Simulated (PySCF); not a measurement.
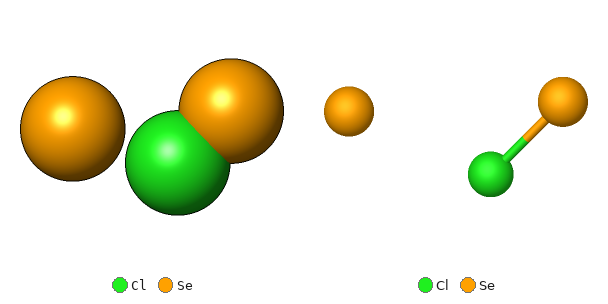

Two views of one molecule.

Charge −1, triplet. The computed structure is the end point of a HF/def2-SVPD optimisation.

Give the formula.

Se2Cl(-), 3 atoms: 2 selenium and 1 chlorine. Judged by distances it falls into 2 fragments: SeCl, Se.

Count the bonded pairs by element.

1 Cl–Se. Sticks follow a distance rule.

Which point group does it belong to?

Cs.

Its softest mode lies under 30 cm⁻¹, so another, bent or twisted shape can't be ruled out. The spin state was imposed, and no run here compares it with a lower spin, which may lie lower.

The run behind this (3 atoms in its input) took 69 s (wall time) on 4 threads of Intel Xeon at 2.5 GHz (Skylake/Cascade Lake). The host was shared, so the time is rough.
